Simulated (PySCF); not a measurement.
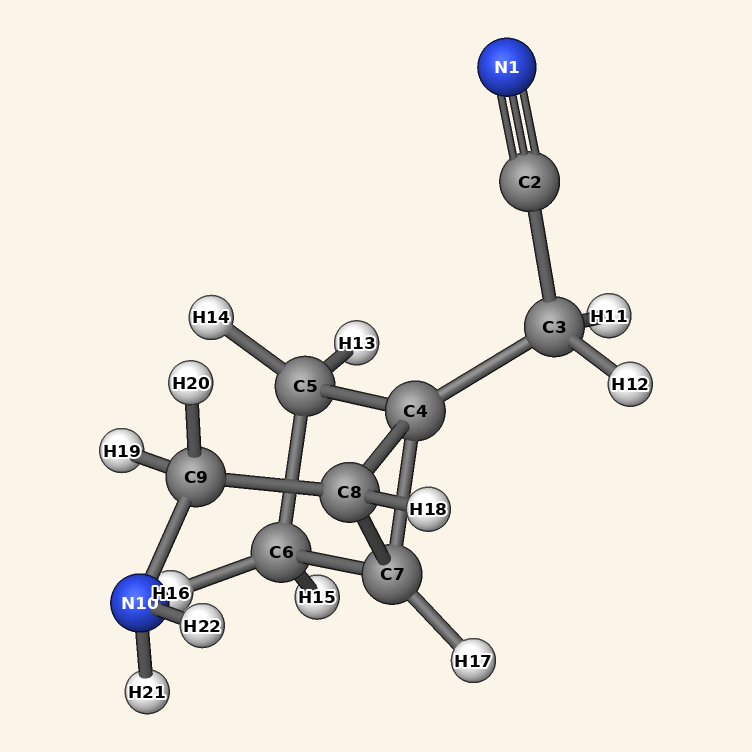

The questions are on Hirshfeld charges. The geometry was computed by an optimisation with PBE0-D3(BJ)/def2-SVP. No frequency run is at hand to confirm it as a minimum. Properties computed with PBE0/pcSseg-1 in water (IEF-PCM) (PySCF 2.14.0).

Give the Hirshfeld charges atom by atom.

```tsv
atom	value (e)
N1	−0.30
C2	0.10
C3	−0.03
C4	0.01
C5	−0.07
C6	−0.07
C7	−0.04
C8	−0.05
C9	−0.03
N10	−0.26
H11	0.08
H12	0.08
H13	0.05
H14	0.04
H15	0.05
H16	0.04
H17	0.05
H18	0.05
H19	0.04
H20	0.04
H21	0.11
H22	0.11
```

Timing: the PBE0/pcSseg-1 NMR shielding run behind this (22 atoms in its input) needed 47 s (wall time) on one thread (processor not recorded).
